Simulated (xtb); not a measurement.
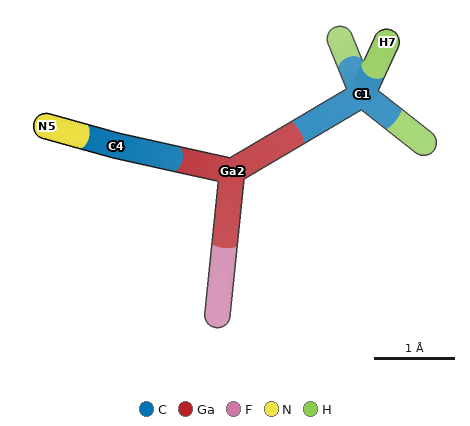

*The input geometry (stick view, seen at a tilt; atoms are numbered from 1 in the order of the input). Sticks mark near contacts.*

## Geometry relaxation of C2H3FGaN (part 1 of 3)

C2H3FGaN, computed with GFN1-xTB (xtb 6.7.1 later snapshot).

**The input (struc.xyz)**
```
8

C     -0.01876     0.54724     1.27438
Ga    -0.32087    -0.05769    -0.57001
F     -1.85838     0.70430    -1.51852
C      0.74792    -1.10133    -1.84853
N      1.33583    -1.77736    -2.54222
H     -0.44463     1.44938     1.47985
H      1.02905     0.57404     1.52445
H     -0.43415    -0.27651     1.93200
```

Run on 1 thread of Arm Neoverse V2, 24 GiB of memory available, shared host.

Command:
```bash
xtb --ohess normal --gfn 1 -- struc.xyz | tee xtb.out
```

**What the program printed**
```
* xtb version 6.7.1
   ID    Z sym.   atoms
    1    6 C      1, 4
    2   31 Ga     2
    3    9 F      3
    4    7 N      5
    5    1 H      6-8

           -------------------------------------------------
          |                Calculation Setup                |
           -------------------------------------------------

          program call               : xtb --ohess normal --gfn 1 -- struc.xyz
          coordinate file            : struc.xyz
          omp threads                :                     1

           -------------------------------------------------
          |                 G F N 1 - x T B                 |
           -------------------------------------------------

      * Hamiltonian:
        H0-scaling (s, p, d)           1.850000    2.250000    2.000000
        zeta-weighting                 0.000000
      * Dispersion:
        s8                             2.400000
        a1                             0.630000
        a2                             5.000000
        s9                             0.000000
      * Repulsion:
        kExp                           1.500000
        rExp                           1.000000
      * Coulomb:
        alpha                          2.000000
        third order                    atomic
        anisotropic                    false
      * Halogen bond correction:
        rad-scale                      1.300000
        damping                        0.440000

          ...................................................
          :                      SETUP                      :
          :.................................................:
          :  # basis functions                  32          :
          :  # atomic orbitals                  31          :
          :  # shells                           17          :
          :  # electrons                        26          :
          :  # halogen bonds                     0          :
          :  max. iterations                   250          :
          :  Hamiltonian                  GFN1-xTB          :
          :  restarted?                      false          :
          :  GBSA solvation                  false          :
          :  PC potential                    false          :
          :  electronic temp.          300.0000000     K    :
          :  accuracy                    1.0000000          :
          :  -> integral cutoff          0.2500000E+02      :
          :  -> integral neglect         0.1000000E-07      :
          :  -> SCF convergence          0.1000000E-05 Eh   :
          :  -> wf. convergence          0.2000000E-04 e    :
          :  Broyden damping             0.4000000          :
          :  net charge                          0          :
          :  unpaired electrons                  0          :
          ...................................................

 iter      E             dE          RMSdq      gap      omega  full diag
   1    -15.6351120 -0.156351E+02  0.744E+00    4.67       0.0  T
   2    -15.6579242 -0.228122E-01  0.438E+00    4.97       1.0  T
   3    -15.6578523  0.719258E-04  0.568E-01    4.94       1.0  T
   4    -15.6583549 -0.502617E-03  0.122E-01    4.96       1.0  T
   5    -15.6584001 -0.451723E-04  0.485E-02    4.97       1.0  T
   6    -15.6584098 -0.976216E-05  0.179E-02    4.97       2.0  T
   7    -15.6584105 -0.698191E-06  0.923E-04    4.97      38.3  T
   8    -15.6584105 -0.349380E-08  0.277E-04    4.97     127.5  T
   9    -15.6584105 -0.271699E-09  0.819E-05    4.97     431.7  T
  10    -15.6584105 -0.246327E-10  0.443E-05    4.97     798.9  T

   *** convergence criteria satisfied after 10 iterations ***

         #    Occupation            Energy/Eh            Energy/eV
      -------------------------------------------------------------
         1        2.0000           -0.7570334             -20.5999
       ...           ...                  ...                  ...
         7        2.0000           -0.5245952             -14.2750
         8        2.0000           -0.5076956             -13.8151
         9        2.0000           -0.5072721             -13.8036
        10        2.0000           -0.4723489             -12.8533
        11        2.0000           -0.4703853             -12.7998
        12        2.0000           -0.4675533             -12.7228
        13        2.0000           -0.4503444             -12.2545 (HOMO)
        14                         -0.2678518              -7.2886 (LUMO)
        15                         -0.2445407              -6.6543
        16                         -0.2355882              -6.4107
        17                         -0.1510153              -4.1093
        18                         -0.1458863              -3.9698
       ...                                ...                  ...
        31                          1.2354940              33.6195
      -------------------------------------------------------------
                  HL-Gap            0.1824926 Eh            4.9659 eV
             Fermi-level           -0.3590981 Eh           -9.7716 eV

 SCC (total)                   0 d,  0 h,  0 min,  0.004 sec
 SCC setup                      ...        0 min,  0.000 sec (  1.244%)
 Dispersion                     ...        0 min,  0.000 sec (  0.560%)
 classical contributions        ...        0 min,  0.000 sec (  0.107%)
 integral evaluation            ...        0 min,  0.001 sec ( 23.158%)
 iterations                     ...        0 min,  0.002 sec ( 36.417%)
 molecular gradient             ...        0 min,  0.002 sec ( 35.747%)
 printout                       ...        0 min,  0.000 sec (  2.519%)

         :::::::::::::::::::::::::::::::::::::::::::::::::::::
         ::                     SUMMARY                     ::
         :::::::::::::::::::::::::::::::::::::::::::::::::::::
         :: total energy             -15.473929483918 Eh    ::
         :: gradient norm              0.128647246458 Eh/a0 ::
         :: HOMO-LUMO gap              4.965876941716 eV    ::
         ::.................................................::
         :: SCC energy               -15.658410528372 Eh    ::
         :: -> electrostatic           0.050543881024 Eh    ::
         :: repulsion energy           0.186476706752 Eh    ::
         :: dispersion energy         -0.001995662298 Eh    ::
         :: halogen bond corr.         0.000000000000 Eh    ::
         :: add. restraining           0.000000000000 Eh    ::
         :: total charge               0.000000000000 e     ::
         :::::::::::::::::::::::::::::::::::::::::::::::::::::

      -----------------------------------------------------------
     |                   =====================                   |
     |                        A N C O P T                        |
     |                   =====================                   |
     |               Approximate Normal Coordinate               |
     |                Rational Function Optimizer                |
      -----------------------------------------------------------

          ...................................................
          :                      SETUP                      :
          :.................................................:
          :   optimization level            normal          :
          :   max. optcycles                   200          :
          :   ANC micro-cycles                  20          :
          :   degrees of freedom                18          :
          :.................................................:
          :   RF solver                   davidson          :
          :   write xtbopt.log                true          :
          :   linear?                        false          :
          :   energy convergence         0.5000000E-05 Eh   :
          :   grad. convergence          0.1000000E-02 Eh/α :
          :   maximum RF displ.          1.0000000          :
          :   Hlow (freq-cutoff)         0.1000000E-01      :
          :   Hmax (freq-cutoff)         5.0000000          :
          :   S6 in model hess.         20.0000000          :
          ...................................................

generating ANC from exact Hessian ...
Using Lindh-Hessian (1995)
 Shifting diagonal of input Hessian by    1.0150567678086806E-002
 Lowest  eigenvalues of input Hessian
    0.010000    0.000000    0.000000    0.000000    0.000000    0.000000
    0.000000    0.012824    0.012939    0.016970    0.020240    0.034751
    0.044996    0.073444    0.122629    0.157243    0.171451    0.224547
 Highest eigenvalues
    0.426207    0.492943    0.810042    1.042447    1.269778    2.358792

........................................................................
.............................. CYCLE    1 ..............................
........................................................................

 iter      E             dE          RMSdq      gap      omega  full diag
   1    -15.6584105 -0.156584E+02  0.123E-06    4.97       0.0  T
   2    -15.6584105  0.532907E-14  0.497E-07    4.97   71081.8  T
   3    -15.6584105  0.000000E+00  0.191E-07    4.97  100000.0  T
     SCC iter.                  ...        0 min,  0.001 sec
     gradient                   ...        0 min,  0.002 sec
 * total energy  :   -15.4739295 Eh     change       -0.9888979E-11 Eh
   gradient norm :     0.1286470 Eh/α   predicted     0.0000000E+00 (-100.00%)
   displ. norm   :     0.2643017 α      lambda       -0.1714116E-01
   maximum displ.:     0.1111315 α      in ANC's #4, #14, #6, ...

........................................................................
.............................. CYCLE    2 ..............................
........................................................................

 iter      E             dE          RMSdq      gap      omega  full diag
   1    -15.6402287 -0.156402E+02  0.150E-01    5.04       0.0  T
   2    -15.6403487 -0.120061E-03  0.780E-02    5.08       1.0  T
   3    -15.6403496 -0.887762E-06  0.354E-02    5.08       1.0  T
   4    -15.6403497 -0.757099E-07  0.451E-03    5.08       7.8  T
   5    -15.6403497 -0.448476E-07  0.182E-03    5.08      19.4  T
   6    -15.6403497 -0.835576E-08  0.709E-04    5.08      49.9  T
   7    -15.6403498 -0.241000E-08  0.726E-05    5.08     487.2  T
   8    -15.6403498 -0.135234E-10  0.207E-05    5.08    1709.2  T
     SCC iter.                  ...        0 min,  0.001 sec
     gradient                   ...        0 min,  0.002 sec
 * total energy  :   -15.4851196 Eh     change       -0.1119011E-01 Eh
   gradient norm :     0.0543819 Eh/α   predicted    -0.9169284E-02 ( -18.06%)
   displ. norm   :     0.2909912 α      lambda       -0.9198040E-02
   maximum displ.:     0.1836244 α      in ANC's #1, #14, #3, ...

........................................................................
.............................. CYCLE    3 ..............................
........................................................................

 iter      E             dE          RMSdq      gap      omega  full diag
   1    -15.6459079 -0.156459E+02  0.283E-01    5.07       0.0  T
   2    -15.6466975 -0.789611E-03  0.952E-02    5.06       1.0  T
   3    -15.6467019 -0.440519E-05  0.525E-02    5.07       1.0  T
   4    -15.6467017  0.239082E-06  0.144E-02    5.07       2.5  T
   5    -15.6467023 -0.609582E-06  0.503E-03    5.07       7.0  T
   6    -15.6467024 -0.847441E-07  0.132E-03    5.07      26.9  T
   7    -15.6467024 -0.307371E-08  0.140E-04    5.07     251.8  T
   8    -15.6467024 -0.529852E-10  0.285E-05    5.07    1242.6  T
     SCC iter.                  ...        0 min,  0.001 sec
     gradient                   ...        0 min,  0.002 sec
 * total energy  :   -15.4896472 Eh     change       -0.4527630E-02 Eh
   gradient norm :     0.0262903 Eh/α   predicted    -0.4988445E-02 (  10.18%)
   displ. norm   :     0.2602325 α      lambda       -0.2193164E-02
   maximum displ.:     0.1772052 α      in ANC's #1, #4, #5, ...

........................................................................
.............................. CYCLE    4 ..............................
........................................................................

 iter      E             dE          RMSdq      gap      omega  full diag
   1    -15.6473152 -0.156473E+02  0.888E-02    5.12       0.0  T
   2    -15.6473492 -0.339767E-04  0.481E-02    5.14       1.0  T
   3    -15.6473554 -0.616741E-05  0.253E-02    5.14       1.4  T
   4    -15.6473558 -0.393282E-06  0.723E-03    5.14       4.9  T
   5    -15.6473558 -0.760727E-07  0.263E-04    5.14     134.6  T
   6    -15.6473558 -0.474266E-09  0.800E-05    5.14     441.7  T
   7    -15.6473558 -0.132925E-10  0.296E-05    5.14    1194.9  T
     SCC iter.                  ...        0 min,  0.001 sec
     gradient                   ...        0 min,  0.002 sec
 * total energy  :   -15.4901736 Eh     change       -0.5263387E-03 Eh
   gradient norm :     0.0247216 Eh/α   predicted    -0.1170838E-02 ( 122.45%)
   displ. norm   :     0.1225782 α      lambda       -0.1077279E-02
   maximum displ.:     0.0861371 α      in ANC's #1, #5, #3, ...

........................................................................
.............................. CYCLE    5 ..............................
........................................................................
```

The xtb run behind this (8 atoms in its input) took 0.21 s of wall time on one thread of Arm Neoverse V2. The machine was shared with other jobs.
